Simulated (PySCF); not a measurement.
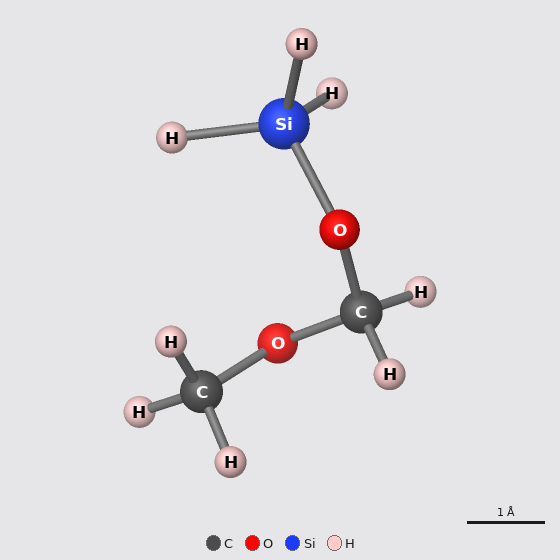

Figure made from data computed with PySCF.

A ball-and-stick model of a molecule. Every bond is drawn as one stick, whatever its order.

What does the picture show?

It has 13 atoms: 2 carbon, 8 hydrogen, 2 oxygen and 1 silicon (C₂H₈O₂Si). SMILES: `COCO[SiH3]`. It has no ring. Among its groups: ether, Si–H bond, Si–O bond. This geometry has C1 symmetry. Coordination: 2 C tetrahedral; 2 O bent; 1 Si tetrahedral.

Run time: the PBE0-D3(BJ)/def2-SVP geometry optimisation behind this (13 atoms in its input) took 1.7 min on one thread of Arm Neoverse V1, with a peak memory of 0.47 GiB. The host was shared with other jobs.
